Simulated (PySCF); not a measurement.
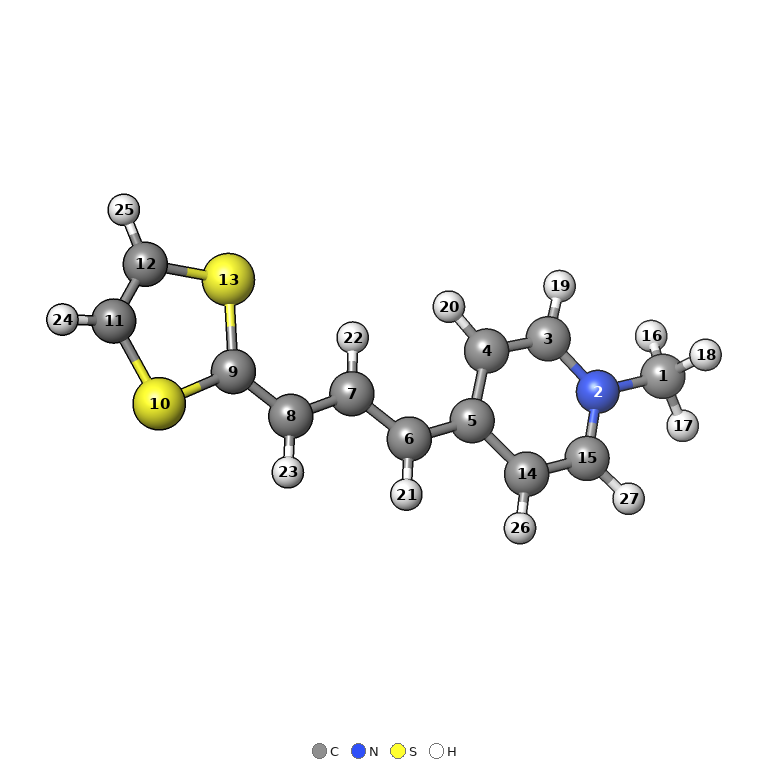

Numbered structure. State: charge +1, singlet. The geometry was computed by an optimisation with GFN2-xTB. No frequency run is at hand to confirm it as a minimum.

Give these bond angles: C1–N2–C3, N2–C1–H18, N2–C3–C4, N2–C3–H19, C3–C4–H20, C4–C3–H19, C4–C5–C6, C5–C6–H21, C6–C7–H22, C7–C8–C9, C9–C8–H23, S10–C9–S13.

| angle | degrees |
| --- | --- |
| C1–N2–C3 | 120.4 |
| N2–C1–H18 | 110.4 |
| N2–C3–C4 | 122.1 |
| N2–C3–H19 | 116.4 |
| C3–C4–H20 | 118.7 |
| C4–C3–H19 | 121.6 |
| C4–C5–C6 | 125.0 |
| C5–C6–H21 | 116.1 |
| C6–C7–H22 | 120.0 |
| C7–C8–C9 | 124.3 |
| C9–C8–H23 | 117.1 |
| S10–C9–S13 | 114.3 |

Time and hardware: the run behind this (27 atoms in its input) took 34 s on one thread of Arm Neoverse V2, with a peak memory of 0.65 GiB. The host was shared with other jobs, which can slow a run.
